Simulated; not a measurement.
# Si18N23 (charge +3): single-point calculation

System: Si18N23 (defect cell, 41 atoms in the cell, total charge +3).
Method: DFT, HSE06, PAW, plane waves (unnamed code).

Figures and captions count atoms from 1; the log counts them from 0 in places.

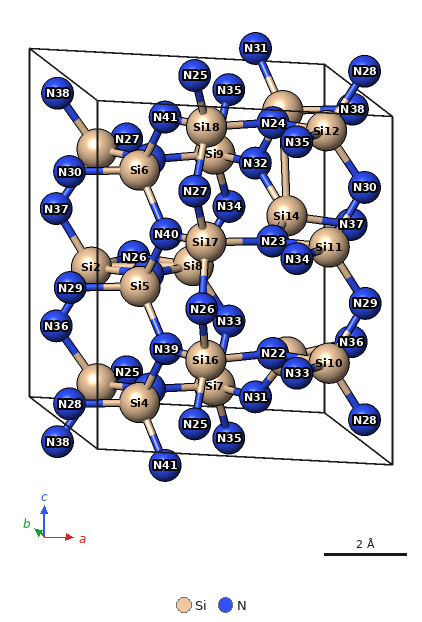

The structure (ball-and-stick view of the cell of the calculation, seen slightly off an axis; bonded neighbours outside the cell are drawn too; atoms are numbered from 1 in the order of the input). An atom can appear more than once, as a periodic image.

## Input file
```yaml
crystal:
  lattice:
    - [7.624715, 0.000000, 0.000000]
    - [-3.812357, 6.603197, 0.000000]
    - [0.000000, 0.000000, 8.731299]
  atoms:
    - { symbol: Si, position: [0.176490, 0.771181, 0.079864] }
    - { symbol: Si, position: [0.151404, 0.745587, 0.417041] }
    - { symbol: Si, position: [0.176412, 0.771058, 0.754082] }
    - { symbol: Si, position: [0.235928, 0.405848, 0.083325] }
    - { symbol: Si, position: [0.237446, 0.404798, 0.417044] }
    - { symbol: Si, position: [0.235896, 0.405790, 0.750768] }
    - { symbol: Si, position: [0.588373, 0.828166, 0.084490] }
    - { symbol: Si, position: [0.530319, 0.893105, 0.417009] }
    - { symbol: Si, position: [0.588240, 0.828087, 0.749487] }
    - { symbol: Si, position: [0.838552, 0.230278, 0.250125] }
    - { symbol: Si, position: [0.838514, 0.230318, 0.583916] }
    - { symbol: Si, position: [0.829642, 0.231078, 0.916986] }
    - { symbol: Si, position: [0.774274, 0.570996, 0.214350] }
    - { symbol: Si, position: [0.774100, 0.571367, 0.619155] }
    - { symbol: Si, position: [0.765331, 0.595035, 0.916835] }
    - { symbol: Si, position: [0.406842, 0.171080, 0.247410] }
    - { symbol: Si, position: [0.406776, 0.171016, 0.586629] }
    - { symbol: Si, position: [0.410613, 0.177066, 0.916983] }
    - { symbol: N, position: [0.329661, 0.665435, 0.087508] }
    - { symbol: N, position: [0.322440, 0.661570, 0.417001] }
    - { symbol: N, position: [0.329610, 0.665346, 0.746619] }
    - { symbol: N, position: [0.669268, 0.327412, 0.255986] }
    - { symbol: N, position: [0.669225, 0.327497, 0.578427] }
    - { symbol: N, position: [0.672771, 0.337378, 0.917049] }
    - { symbol: N, position: [0.336515, 0.031038, 0.082857] }
    - { symbol: N, position: [0.356615, 0.014463, 0.417010] }
    - { symbol: N, position: [0.336456, 0.030931, 0.751144] }
    - { symbol: N, position: [0.974472, 0.299984, 0.083688] }
    - { symbol: N, position: [0.977615, 0.304164, 0.417039] }
    - { symbol: N, position: [0.974451, 0.300083, 0.750389] }
    - { symbol: N, position: [0.689499, 0.666627, 0.081390] }
    - { symbol: N, position: [0.688627, 0.665893, 0.752394] }
    - { symbol: N, position: [0.669272, 0.970326, 0.252548] }
    - { symbol: N, position: [0.669301, 0.970392, 0.581436] }
    - { symbol: N, position: [0.668346, 0.969118, 0.916975] }
    - { symbol: N, position: [0.022937, 0.707143, 0.248679] }
    - { symbol: N, position: [0.022985, 0.707491, 0.585260] }
    - { symbol: N, position: [0.026961, 0.705154, 0.916922] }
    - { symbol: N, position: [0.308377, 0.330698, 0.252422] }
    - { symbol: N, position: [0.308148, 0.330487, 0.581602] }
    - { symbol: N, position: [0.305847, 0.332696, 0.917000] }
  symmetry: { detect: false }
kpoints:
  mp_grid: { grid: [1, 1, 1], shift: [0.25, 0.25, 0.25] }
hamiltonian:
  xc: hse06
total_charge: 3
scf:
  occupations: { method: fermi_dirac, width: 0.01 }
output:
  forces: true
  eigenvalues: true
  populations: true
  charged_corrections: { epsilon: 8 }
  eigenstates: { kpoints: [[0.25, 0.25, 0.25]], e_range: [-6.0, 6.0], localisation: true }
  write_density: true
  write_potential: true
  elf: true
  volumetric_format: npy
```

Machine: 1 × NVIDIA H100 80GB HBM3, 4 threads of AMD EPYC, 65 GiB of memory available, shared host.

Run as:
```bash
dft run in.yaml --threads 4 --pin off --max-ram 61750MiB --runs-dir r --events-out ev --progress --plain --backend cuda --devices 0, --max-vram 37GiB
```

## What the program printed
```
Pseudopotentials: kind: paw
Functional definition: HSE06
  parameter a = 0.25
  parameter omega = 0.11/bohr
  exchange = pbe_x - a*pbe_x_sr(omega) + a*exact_x_sr(omega)
  correlation = pbe_c
Crystal: 41 atoms, lattice volume = 439.599 Å³
Basis set: ecut = 420 eV, 8663 PW (Γ), exchange–correlation on 108×108×120 points (8 copies of the dense FFT grid, shifted against one another)
Bands: 133, of which v1, the nominal top of the filled ones, is band 92 counted from 1 (91 counted from 0)
Symmetry: 1 space group operations
k-points: 1
Non-local potential: Si, projectors of the file, l = 0: 2, l = 1: 2, l = 2: 2
Non-local potential: N, projectors of the file, l = 0: 2, l = 1: 2, l = 2: 1
PAW form: soft (Blöchl's): semilocal exchange-correlation on the pseudo side does not see the compensation charge
PAW frozen core: Si, regenerated for the run's functional, and the local potential with it (the file was generated under x = pbe(κ = 0.804, μ = 0.2195149727645171), c = pbe(β = 0.06672455060314922))
PAW frozen core: N, regenerated for the run's functional, and the local potential with it (the file was generated under x = pbe(κ = 0.804, μ = 0.2195149727645171), c = pbe(β = 0.06672455060314922))
PAW one-centre angular grid: Si, 110 points (default); XC on 64 Gauss nodes
PAW one-centre angular grid: N, 110 points (default); XC on 64 Gauss nodes
Initial density: superposition of atomic densities (neutral atoms scaled as one to the charged cell's electrons: chi_scale 0, normalization atom), corrected by the library's trained network
Initial wavefunctions: pseudopotential atomic-orbital guess
Functional: x = pbe(κ = 0.804, μ = 0.2195149727645171), c = pbe(β = 0.06672455060314922), warm-up for x = pbe(κ = 0.804, μ = 0.2195149727645171) + 0.25 (exact − pbe) at short range (hse, ω = 0.20786987370883472 Å⁻¹), c = pbe(β = 0.06672455060314922); HSE06 as pw.x's `hse` composes it (authors' and Libxc's form: `xc: wpbeh`)
SCF iter   1: F=—  HF=-20344.014428 eV  |F-HF|=—  |Δ(HF+E_count)|=         —  Δρ=2.49e-2  dr2=5.13e0  ethr=1.77e-3  ⟨swp⟩=13.0  Hψ=751  notcnv=0
preconditioner: auto → none  [insulator: Δε(μ)=3.173 eV  Ē_g=14.238 eV  σ=0.010 eV  W_gap=1.00  n_scr=96 (ndim 8)  ℏωp=24.0 eV  f_vac=0.038  D(μ)=0.00/eV (n_scr^D=0)]
SCF iter   2: F=—  HF=-20342.772053 eV  |F-HF|=—  |Δ(HF+E_count)|=    1.24e0  Δρ=1.32e-2  dr2=1.31e0  ethr=1.77e-3  ⟨swp⟩=7.0  Hψ=462  notcnv=0
iter 3 solved again at ethr=5.45e-5 eV; its pass at ethr=7.13e-4 eV (dr2=1.00e-1 eV) is discarded
SCF iter   3: F=—  HF=-20342.462902 eV  |F-HF|=—  |Δ(HF+E_count)|=   3.09e-1  Δρ=3.72e-3  dr2=9.99e-2  ethr=5.45e-5  ⟨swp⟩=3.0  Hψ=677  notcnv=0
SCF iter   4: F=—  HF=-20342.452388 eV  |F-HF|=—  |Δ(HF+E_count)|=   1.05e-2  Δρ=2.03e-3  dr2=2.54e-2  ethr=5.43e-5  ⟨swp⟩=7.0  Hψ=407  notcnv=0
SCF iter   5: F=—  HF=-20342.450432 eV  |F-HF|=—  |Δ(HF+E_count)|=   1.96e-3  Δρ=5.58e-4  dr2=1.37e-3  ethr=1.38e-5  ⟨swp⟩=7.0  Hψ=391  notcnv=0
SCF iter   6: F=—  HF=-20342.450549 eV  |F-HF|=—  |Δ(HF+E_count)|=   1.18e-4  Δρ=2.55e-4  dr2=3.14e-4  ethr=7.44e-7  ⟨swp⟩=7.0  Hψ=367  notcnv=0
SCF iter   7: F=-20342.450584 eV  HF=-20342.450601 eV  |F-HF|=1.69e-5  |Δ(HF+E_count)|=   5.15e-5  Δρ=8.04e-5  dr2=4.51e-5  ethr=1.70e-7  ⟨swp⟩=3.0  Hψ=288  notcnv=0
SCF 1 stopped early in 7 iterations: F = -20342.450584 eV  dr2 = 4.51e-5
  greatest PAW one-centre occupation: 0.797 electrons in one spin orbital (limit 2), on the N atom at site 21 (counted from 0), in its partial waves of l = 0
Initial density: handed on by an earlier stage of this run
Initial wavefunctions: those handed on with the density
Functional: x = pbe(κ = 0.804, μ = 0.2195149727645171) + 0.25 (exact − pbe) at short range (hse, ω = 0.20786987370883472 Å⁻¹), c = pbe(β = 0.06672455060314922); HSE06 as pw.x's `hse` composes it (authors' and Libxc's form: `xc: wpbeh`)
Exchange kernel: α = 0.2500, screened, ω = 0.2079 Å⁻¹, Wigner–Seitz truncation, v(0) = 745.9571 eV·Å³, q-mesh 1×1×1, nearest image of the exchange supercell L = 7.62 Å, pair-density grid 36×36×45, without the augmentation charges, whose exchange is taken in its separable form (sized by the pseudopotential files, 45×45×60 at the most)
Frozen-core exchange: fock
SCF iter   1: F=—  HF=-20352.083031 eV  |F-HF|=—  |Δ(HF+E_count)|=         —  Δρ=6.82e-3  dr2=1.55e-1  ethr=2.45e-7  ⟨swp⟩=12.0  Hψ=856  notcnv=0
preconditioner: auto → none  [insulator: Δε(μ)=3.011 eV  Ē_g=16.133 eV  σ=0.010 eV  W_gap=1.00  n_scr=96 (ndim 8)  ℏωp=24.0 eV  f_vac=0.050  D(μ)=0.00/eV (n_scr^D=0)]
SCF iter   2: F=—  HF=-20352.027738 eV  |F-HF|=—  |Δ(HF+E_count)|=   5.53e-2  Δρ=2.88e-3  dr2=2.56e-2  ethr=2.45e-7  ⟨swp⟩=6.0  Hψ=587  notcnv=0
SCF iter   3: F=—  HF=-20352.087912 eV  |F-HF|=—  |Δ(HF+E_count)|=   6.02e-2  Δρ=1.21e-3  dr2=7.00e-3  ethr=2.45e-7  ⟨swp⟩=6.0  Hψ=573  notcnv=0
SCF iter   4: F=—  HF=-20352.086383 eV  |F-HF|=—  |Δ(HF+E_count)|=   1.53e-3  Δρ=5.18e-4  dr2=2.01e-3  ethr=2.45e-7  ⟨swp⟩=5.0  Hψ=525  notcnv=0
SCF iter   5: F=—  HF=-20352.085891 eV  |F-HF|=—  |Δ(HF+E_count)|=   4.92e-4  Δρ=9.54e-5  dr2=1.08e-4  ethr=2.45e-7  ⟨swp⟩=4.0  Hψ=307  notcnv=0
SCF iter   6: F=—  HF=-20352.086621 eV  |F-HF|=—  |Δ(HF+E_count)|=   7.30e-4  Δρ=1.20e-4  dr2=7.07e-5  ethr=1.29e-8  ⟨swp⟩=6.0  Hψ=468  notcnv=0
SCF iter   7: F=-20352.086601 eV  HF=-20352.086602 eV  |F-HF|=1.52e-6  |Δ(HF+E_count)|=   1.82e-5  Δρ=1.53e-5  dr2=3.73e-6  ethr=1.29e-8  ⟨swp⟩=4.0  Hψ=300  notcnv=0
SCF 2 stopped early in 7 iterations: F = -20352.086601 eV  dr2 = 3.73e-6
  Residual-converged pass: ⟨swp⟩=4.0  Hψ=367  notcnv=0  max |occ|·‖R‖ = 4.2e-6 eV (tolerance 6.7e-6 eV)  dr2=3.75e-6  dr2_onsite=4.84e-8  max |Δocc| = 0.0e0
  greatest PAW one-centre occupation: 0.798 electrons in one spin orbital (limit 2), on the N atom at site 21 (counted from 0), in its partial waves of l = 0
hybrid outer 1: dexx = +7.192e-2 eV, tail = 3.84e-5 eV
SCF iter   1: F=—  HF=-20352.085791 eV  |F-HF|=—  |Δ(HF+E_count)|=         —  Δρ=1.88e-5  dr2=7.77e-7  ethr=1.04e-7  ⟨swp⟩=8.0  Hψ=368  notcnv=0
preconditioner: auto → none  [insulator: Δε(μ)=2.869 eV  Ē_g=16.126 eV  σ=0.010 eV  W_gap=1.00  n_scr=96 (ndim 8)  ℏωp=24.0 eV  f_vac=0.052  D(μ)=0.00/eV (n_scr^D=0)]
SCF iter   2: F=—  HF=-20352.085792 eV  |F-HF|=—  |Δ(HF+E_count)|=   5.48e-7  Δρ=1.05e-5  dr2=1.92e-7  ethr=3.94e-10  ⟨swp⟩=8.0  Hψ=377  notcnv=0
SCF iter   3: F=—  HF=-20352.085792 eV  |F-HF|=—  |Δ(HF+E_count)|=   6.09e-9  Δρ=4.24e-6  dr2=2.00e-8  ethr=9.54e-11  ⟨swp⟩=3.0  Hψ=235  notcnv=0
SCF iter   4: F=-20352.085792 eV  HF=-20352.085792 eV  |F-HF|=2.27e-9  |Δ(HF+E_count)|=   1.47e-8  Δρ=7.77e-7  dr2=6.12e-9  ethr=9.30e-12  ⟨swp⟩=4.0  Hψ=358  notcnv=0
SCF 3 converged in 4 iterations: F = -20352.085792 eV  dr2 = 6.12e-9
  Residual-converged pass: ⟨swp⟩=3.0  Hψ=226  notcnv=0  max |occ|·‖R‖ = 1.8e-6 eV (tolerance 2.0e-6 eV)  dr2=6.15e-9  dr2_onsite=8.07e-11  max |Δocc| = 0.0e0
```

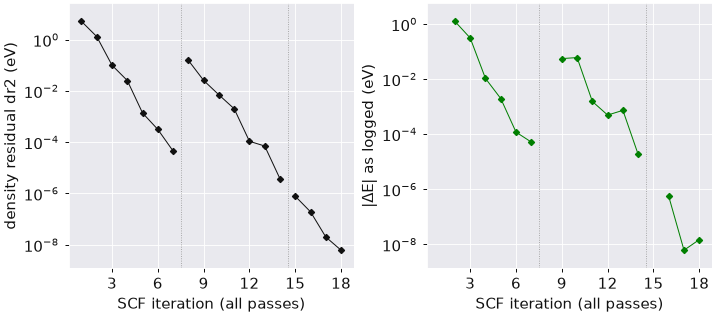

Convergence of the self-consistent field: density residual dr2 and size of the energy change against the SCF iteration. The run starts with a semilocal functional; after that each stretch between dotted lines is one SCF of the hybrid functional between two exact rebuilds of the exchange operator by the outer loop. Early passes are stopped at a loose threshold. The passes take 7, 7 and 4 iterations.

```
hybrid outer 2: dexx = +4.695e-7 eV, tail = 1.57e-8 eV, Δε = 7.28e-4 eV (about 1.67e-5 eV left of the loop's levels), ΔF = 1.44e-3 eV/Å (tail 3.37e-4)
NSCF: frozen V_eff on 1 k-points
hybrid SCF converged: 2 outer / 11 inner (+7 warm-up), last move |dexx| = 4.69e-7 eV, tail = 1.57e-8 eV
Stability not checked: this state was not tested for a lower state beside it, because the functional holds exact exchange (a hybrid, or Hartree-Fock), whose exchange loop this test does not read (fock_operator; see scf.lower_state_search)
Free energy (F): -20352.085792 eV
Harris-Foulkes:  -20352.085792 eV  (|F-HF|=2.27e-9)
Internal energy: -20352.085792 eV  (E = F + TS)
E sigma→0 (E₀):  -20352.085792 eV
Fermi energy:    8.094522 eV
--- Per-component energies (eV) ---
  E_band       = -159.623344
  E_kinetic    = 3880.867944
  E_local      = -6740.091412  (includes V_loc(G=0)·N_el)
  E_nonlocal   = 1444.258473
  E_hartree    = 2324.867744
  E_xc         = -1932.572638
  E_vxc        = -2103.210636  (∫ρ·V_xc dr)
  E_exx        = -427.763330  (= α·E_x^exact, valence–valence)
  E_paw        = -12207.401449  (= ΣΔE_a)
  E_vpaw       = -435.659184  (= ΣTr[D̂ρ^β])
  E_aug_tail   = 0.002373  (compensation charges beyond the density's cutoff)
  E_ewald      = -6692.680028
  E_core_change = -1.573467  (= ΣΔE_core)
  E_smearing   = -0.000000  (= −TS)
  E_closure    = -0.000003  (closes the sum)
  E_deformation_potential = 48.113515  (in the stress; not in F)
  Σ components = -20352.085792   (vs F -20352.085792, Δ=-3.64e-12)
--- Forces (eV/Å), atoms counted from 1 ---
  atom   1  Si     0.06328967     0.07768623    -0.03185869
  atom   2  Si     0.09610012     0.09291043    -0.01042992
  atom   3  Si     0.06466535     0.08112562     0.03740603
  atom   4  Si    -0.05211193     0.01368527    -0.03991619
  atom   5  Si    -0.06190002    -0.03642054     0.00071264
  atom   6  Si    -0.05137479     0.01236828     0.03515640
  atom   7  Si    -0.01256734    -0.04494422    -0.02176264
  atom   8  Si    -0.04383666    -0.03318501    -0.00333890
  atom   9  Si    -0.01492654    -0.04265153     0.02262538
  atom  10  Si     0.01944142    -0.07297591    -0.02389901
  atom  11  Si     0.01688126    -0.06801221     0.02446016
  atom  12  Si     0.00120212    -0.05894221     0.00280951
  atom  13  Si     0.19270490    -0.08418232    -0.30579948
  atom  14  Si     0.21038680    -0.09942804     0.31939124
  atom  15  Si    -0.00765493     0.01163734     0.00213994
  atom  16  Si     0.00069299     0.03111842    -0.08659667
  atom  17  Si    -0.00167952     0.03425406     0.08841694
  atom  18  Si    -0.03974030     0.02221532     0.00036786
  atom  19  N     -0.00010554     0.03362250    -0.02216773
  atom  20  N     -0.09017816     0.11178561     0.00606402
  atom  21  N     -0.00653020     0.03952995     0.01438703
  atom  22  N     -0.09078678     0.28835273    -0.07639297
  atom  23  N     -0.08443964     0.28495133     0.06475239
  atom  24  N     -0.02432156     0.05193059     0.00118540
  atom  25  N     -0.05407428     0.02686508     0.05019282
  atom  26  N      0.04381843    -0.03278836    -0.00189195
  atom  27  N     -0.05378480     0.02859320    -0.05096145
  atom  28  N     -0.04813967    -0.04592657     0.04703756
  atom  29  N     -0.02850347    -0.06038585     0.00065038
  atom  30  N     -0.04406412    -0.04652331    -0.04951830
  atom  31  N      0.25590883    -0.12356285     0.13250716
  atom  32  N      0.25998285    -0.10715741    -0.13853520
  atom  33  N     -0.09355602     0.01678927     0.07362193
  atom  34  N     -0.09114673     0.01256937    -0.06773285
  atom  35  N      0.02048220    -0.02343224     0.00010447
  atom  36  N     -0.11395687    -0.10250033     0.05649584
  atom  37  N     -0.12076883    -0.11543016    -0.05611073
  atom  38  N      0.04301036     0.01017145     0.00227664
  atom  39  N     -0.01038871    -0.03523637     0.04743384
  atom  40  N     -0.01143995    -0.03192838    -0.04621541
  atom  41  N     -0.03630045    -0.01695270     0.00300373
  max |Σ_I F_I| component: 4.04e-4 eV/Å
--- Charged-cell corrections in eV (Makov–Payne, q = +3.000 e, ε = 8.000) ---
  F (periodic)     = -20352.085792  (uncorrected; the corrections below are reported, never added to it)
  E_corr1          = +3.001837  (monopole, q²α_M/2εL)
  F Makov-Payne    = -20349.083955  (F + E_corr1; no measured alignment; for a localised charge, not one spread in a band: unchecked)
--- Band table (eV) ---
  k-point 0: bands = ["-12.4058", "-12.1065", "-11.6924", "-11.3836", "-11.2657", "-10.8104", "-10.6532", "-10.5475", "-10.3663", "-10.0615", "-9.9214", "-9.8233", "-9.7169", "-9.5857", "-9.3593", "-9.2627", "-9.1869", "-9.1209", "-8.9770", "-8.8037", "-8.6228", "-8.5845", "-8.5501", "-3.3243", "-2.7412", "-2.5748", "-2.4081", "-2.2839", "-2.2377", "-1.8123", "-1.7310", "-1.5446", "-1.4922", "-1.2548", "-1.0777", "-0.5087", "-0.3053", "-0.2119", "-0.0816", "0.0461", "0.2822", "0.4282", "0.5216", "0.7558", "0.8128", "0.9791", "1.1827", "1.2609", "1.5253", "1.5468", "1.7952", "1.8168", "1.8825", "2.0130", "2.1182", "2.1795", "2.2499", "2.3230", "2.3783", "2.4916", "2.5665", "2.6225", "2.7614", "2.9255", "3.0296", "3.2225", "3.2703", "3.4212", "3.4785", "3.7237", "3.7757", "3.8700", "3.9565", "4.0961", "4.3733", "4.5982", "4.6612", "4.8924", "5.0211", "5.1103", "5.2915", "5.3887", "5.5006", "5.6375", "5.7146", "5.7709", "5.8569", "5.9747", "6.0696", "6.3262", "6.4289", "6.6601", "9.5290", "11.6869", "12.6380", "12.9981", "13.1154", "13.4817", "13.6824", "13.8407", "13.9451", "14.1147", "14.2405", "14.4247", "14.5002", "14.6214", "14.8016", "14.9071", "15.0034", "15.0931", "15.2018", "15.3058", "15.5047", "15.5795", "15.6594", "15.7893", "15.8806", "16.0062", "16.1570", "16.2851", "16.3964", "16.5247", "16.5788", "16.7303", "16.7933", "16.9401", "17.1131", "17.1850", "17.2452", "17.3818", "17.4516", "17.5951", "17.6609"]
--- Löwdin populations: 41 sites ---
  site symbol       q [e]
     0     Si      2.4665
     1     Si      2.4563
     2     Si      2.4666
     3     Si      2.4635
     4     Si      2.4690
     5     Si      2.4631
     6     Si      2.4438
     7     Si      2.4884
     8     Si      2.4437
     9     Si      2.4702
    10     Si      2.4701
    11     Si      2.4694
    12     Si      2.4456
    13     Si      2.4465
    14     Si      2.4904
    15     Si      2.4682
    16     Si      2.4684
    17     Si      2.4623
    18      N      5.9697
    19      N      5.9637
    20      N      5.9703
    21      N      5.9276
    22      N      5.9268
    23      N      5.9741
    24      N      5.9673
    25      N      5.8952
    26      N      5.9670
    27      N      5.9670
    28      N      5.9750
    29      N      5.9673
    30      N      5.9490
    31      N      5.9492
    32      N      5.9566
    33      N      5.9569
    34      N      5.9694
    35      N      5.9416
    36      N      5.9417
    37      N      5.9662
    38      N      5.9624
    39      N      5.9620
    40      N      5.9676
  spilling = 0.014426 (of n_electrons = 184.000000)
```

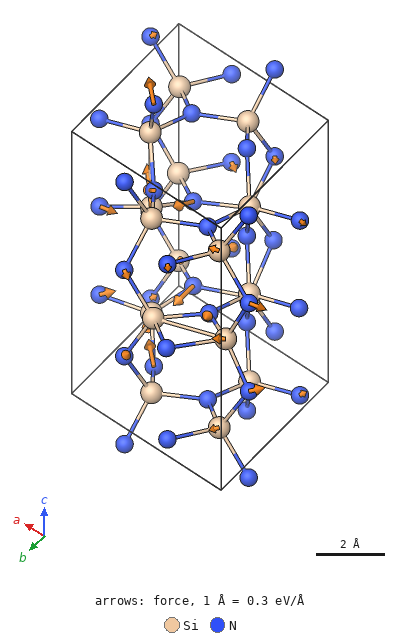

Forces on the atoms as orange arrows (ball-and-stick view of the cell of the calculation, seen at an oblique angle; bonded neighbours outside the cell are drawn too); the smallest are left out. The largest act on Si14 (0.40 eV/Å); Si13 (0.37 eV/Å); N22, N31, N32 (0.31 eV/Å); N23 (0.30 eV/Å), among others. Atoms are counted from 1 in the order of the input and aren't labelled in the picture. 

## Summary

| quantity | value |
| --- | --- |
| outcome | converged |
| electrons treated | 184 |
| free energy | −20352.0858 eV |
| Fermi energy | 8.095 eV |
| largest force (length of the vector) | 0.395 eV/Å |
| wall time | 11 s (CPU time 15 s) |
| peak memory | 1.6 GiB |

## Notes

The cell is charged and computed with a neutralising background, so its energy and pressure depend on the cell and aren't those of a real crystal. The k-point mesh is coarse for a cell of this size, so the results may not be converged.
